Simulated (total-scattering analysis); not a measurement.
# Pair distribution function of liquid PbSiO₃

The sample is liquid PbSiO₃ at 1300 K, 70 atoms in a periodic box. The method: ab initio molecular dynamics, DFT, PBE, plane waves, PAW, Langevin thermostat, no spin, fixed volume, run in the unnamed code. The density is 5.38 g/cm³, the mean pressure 1.4 GPa. All curves are averages over 0.6 ps. Such a short run of a small cell gives bond lengths well, but not slow rearrangements or the number of rare bonds. How it was made: a classical melt of BaSiO3 with the elements renamed and the cell rescaled, rescaled to the set density and run at 1690 K first.

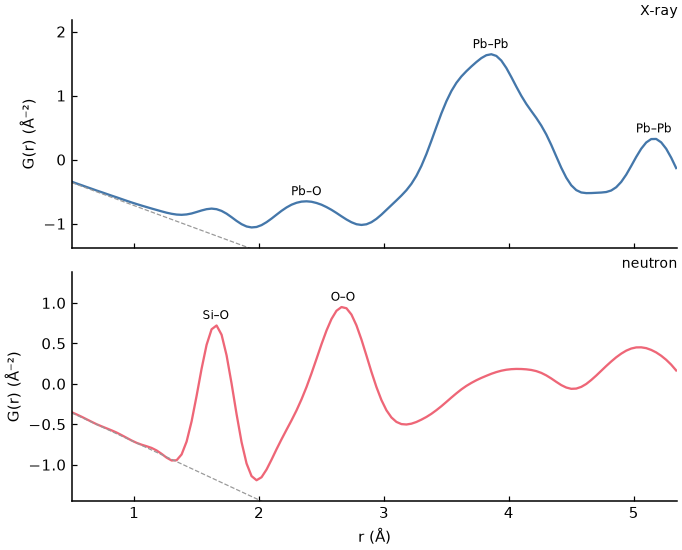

In the X-ray curve the peak at 2.38 Å comes mainly from Pb–O pairs, that at 3.85 Å from Pb–Pb pairs and that at 5.16 Å from Pb–Pb pairs. In the neutron curve the peak at 1.65 Å comes mainly from Si–O pairs and that at 2.67 Å from O–O pairs. X-rays bring out Pb–Pb (47 % of their weight at Q = 0, 9 % for neutrons), neutrons O–O (32 % against 4 %). The dashed line is −4πρ₀r, with 0.0571 atoms per Å³; G(r) runs along it at small r, where there are no pairs. The curves include the broadening of a measurement up to Q = 20 Å⁻¹ with a Lorch window.

Values given without a source come from calculations.

Run time: 89 min on 4 threads of Arm Neoverse V1, shared host (unnamed code, dynamics of 566 steps, PBE, SiPbO3, 70 atoms, k-mesh 1×1×1, cutoff 420 eV).
